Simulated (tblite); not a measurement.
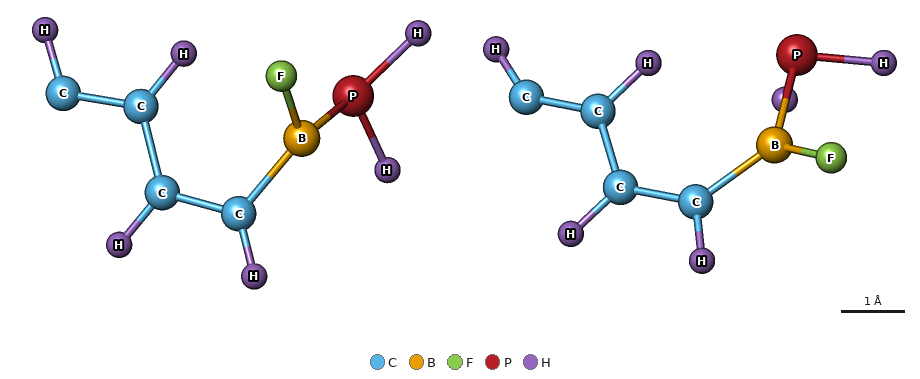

Two geometries of C4H6BFP (multiplicity 2), drawn at one scale. One is the start of a relaxation, the other its converged end. A ball-and-stick model, seen at a tilt.

Level of theory: GFN2-xTB geometry optimisation, gas phase (tblite). 

**Which of the two is the end point?**

The right one is the relaxed one. After 107 geometry steps the energy has fallen by 125.9 kJ/mol. The F atom moves most after the best rigid fit: 1.93 Å. Largest moves by element: F 1.93 Å, H 1.50 Å, P 0.82 Å, C 0.38 Å, B 0.23 Å. Near-neighbour distances that change, for instance: B–F 1.431 → 1.330 Å, H–P 1.460 → 1.383 Å, C–C 1.336 → 1.297 Å, B–P 1.948 → 1.912 Å. Bond angles that change, for instance: C–C–H 118.2° → 139.4°, H–P–H 111.8° → 94.8°, B–P–H 112.0° → 97.1°.

Run time: the GFN2-xTB geometry optimisation behind this (13 atoms in its input) took 0.65 s (wall time) on one thread of Arm Neoverse V1, with a peak memory of 0.18 GiB. The host was shared with other jobs, which can slow a run.
